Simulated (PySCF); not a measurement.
# Ar³⁺: atomic calculation

System: Ar³⁺, configuration 1s2 2s2 2p6 3s2 3p3, multiplicity 4.
Method: unrestricted r2SCAN, def2-TZVPPD, non-relativistic, point nucleus (PySCF).

**Input**
```python
from pyscf import gto, scf, dft, mp, cc
import basis_set_exchange as bse
mol = gto.M(atom="Ar 0 0 0", charge=3, spin=3, symmetry="D2h",
            basis=gto.basis.parse(bse.get_basis("def2-TZVPPD", elements=["Ar"], fmt="nwchem")))
mf = dft.UKS(mol, xc="R2SCAN")
mf.irrep_nelec = {'Ag': (3, 3), 'B1u': (2, 1), 'B2u': (2, 1), 'B3u': (2, 1)}
mf.kernel()
```

The script is an equivalent of what the driver set up; the driver started from orbitals of its own, so the log can be shorter than this script's would be, and it computed the properties (radii, ⟨L²⟩, response) afterwards. It held the occupations shell by shell, which the script's counts by irreducible representation don't always enforce.

Hardware: 1 CPU thread, shared host.

**The program's output (extracts)**
```
damping factor = 0
level_shift factor = 0
DIIS = <class 'pyscf.scf.diis.CDIIS'>
diis_start_cycle = 1
diis_space = 10
diis_damp = 0
SCF conv_tol = 1e-09
SCF conv_tol_grad = None
number electrons alpha = 9  beta = 6
XC functionals = R2SCAN
    J. W. Furness, A. D. Kaplan, J. Ning, J. P. Perdew, and J. Sun.,  J. Phys. Chem. Lett. 11, 8208-8215 (2020)
    J. W. Furness, A. D. Kaplan, J. Ning, J. P. Perdew, and J. Sun.,  J. Phys. Chem. Lett. 11, 9248-9248 (2020)
    J. W. Furness, A. D. Kaplan, J. Ning, J. P. Perdew, and J. Sun.,  J. Phys. Chem. Lett. 11, 8208-8215 (2020)
    J. W. Furness, A. D. Kaplan, J. Ning, J. P. Perdew, and J. Sun.,  J. Phys. Chem. Lett. 11, 9248-9248 (2020)
cycle= 1 E= -524.409520828429  delta_E= -0.00295  |g|= 0.00387  |ddm|= 0.0543
cycle= 2 E= -524.409523236711  delta_E= -2.41e-06  |g|= 0.000521  |ddm|= 0.00425
cycle= 3 E= -524.40952328904  delta_E= -5.23e-08  |g|= 0.000165  |ddm|= 0.000634
cycle= 4 E= -524.409523291846  delta_E= -2.81e-09  |g|= 1.49e-05  |ddm|= 8.53e-05
cycle= 5 E= -524.409523291901  delta_E= -5.5e-11  |g|= 1.18e-06  |ddm|= 1.61e-05
converged SCF energy = -524.409523291901  <S^2> = 3.7504211  2S+1 = 4.0002105
```

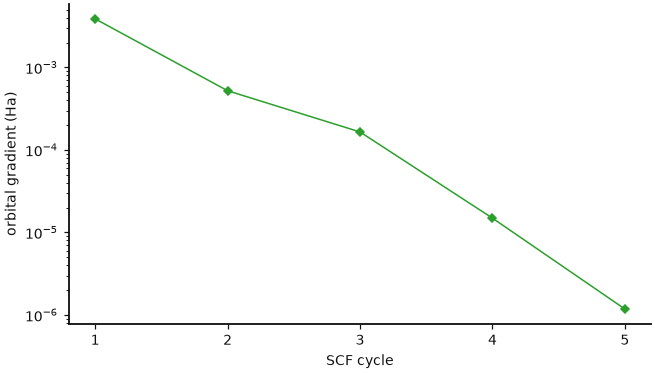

*Convergence: orbital gradient against the SCF cycle.*

The residual falls at every step. It goes from 0.0039 to 1.2×10⁻⁶ in 5 steps.

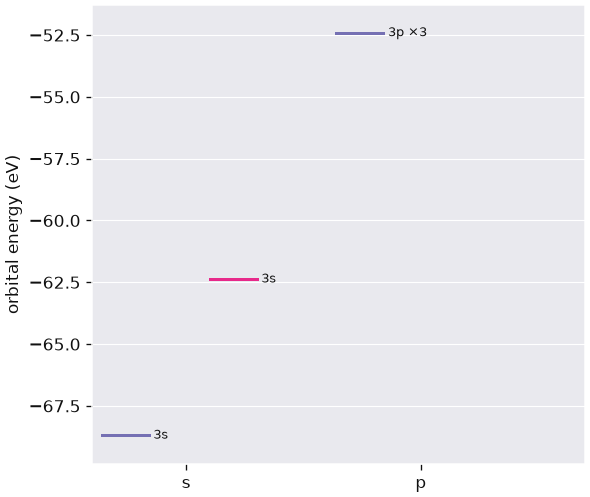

*Orbital energies of the mean field, from the top down to −68.7 eV, by angular momentum, α spin at the left of each column and β at the right; ×n counts the orbitals under one label.*

The highest filled orbital is 3p α at −52.4 eV, the lowest empty one p β at −46.5 eV.

**Summary**

```tsv
quantity	value
outcome	converged
total energy	−524.409523 hartree
kinetic energy	523.727432 hartree
⟨S²⟩	3.750
SCF iterations	5
CPU time	2.1 s (integrals apart)
```
